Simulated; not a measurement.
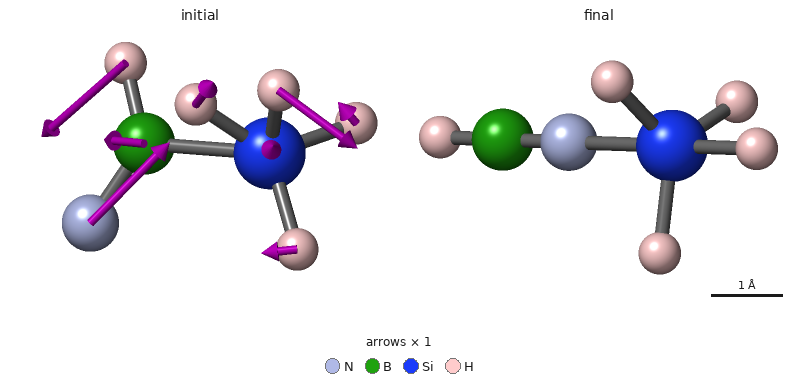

The structure of BSiNH5 (charge −1) before (left) and after (right) a relaxation, at one scale. The purple arrows give the displacements, at their true length.

Style: ball-and-stick. Shown at a tilt.

Theory: RKS PBE-D4/def2-SVPD.

The input:
```yaml
crystal:
  periodic: [false, false, false]
  atoms:
    - {symbol: N, position_ang: [-1.627953, 0.397421, -0.892398]}
    - {symbol: B, position_ang: [-0.269655, 0.408067, -0.782751]}
    - {symbol: Si, position_ang: [0.592628, -0.435305, 0.863532]}
    - {symbol: H, position_ang: [0.651573, 0.981498, 0.788746]}
    - {symbol: H, position_ang: [0.539702, 0.884037, -1.588021]}
    - {symbol: H, position_ang: [-0.330764, -1.039606, 1.889074]}
    - {symbol: H, position_ang: [1.570639, -1.557224, 0.578865]}
    - {symbol: H, position_ang: [1.459561, 0.494640, 1.688036]}
basis:
  gaussian: {orbitals: def2-SVPD}
total_charge: -1
hamiltonian: {xc: pbe, dispersion: d4}
relax: {f_tol: 0.03, max_steps: 250}
```

Launched with:
```bash
dft run in.yaml --threads 2 --pin off --events-out ev --progress --plain --max-ram 4352MiB
```

Describe what moved and what it gained.

Answer. The largest move after the best rigid fit is that of H5, 1.94 Å. Largest moves by element: H 1.94 Å, N 1.63 Å, B 0.92 Å, Si 0.46 Å. Near-neighbour distances that change, for instance: B2–Si3 2.041 → 3.231 Å, N1–Si3 2.951 → 1.968 Å, Si3–H4 1.420 → 1.529 Å, N1–B2 1.363 → 1.263 Å. New bonds form, among them: N1–Si3 (2.95 → 1.97 Å). Bonds break, among them: B2–Si3 (2.04 → 3.23 Å). Among the angles between lasting bonds that change: N1–B2–H5 127.1° → 179.9°, H4–Si3–H8 52.6° → 91.8°, H6–Si3–H7 103.1° → 120.0°. The energy falls by 3.810 eV in 17 accepted moves (18 points after the start). Largest force component: 2.8 eV/Å at the start, 0.025 eV/Å at the end. The line search rejected the trial step at point 7 of the run, counted from 0. Cost: 31 s on 2 threads of Arm Neoverse V1, on a shared host.
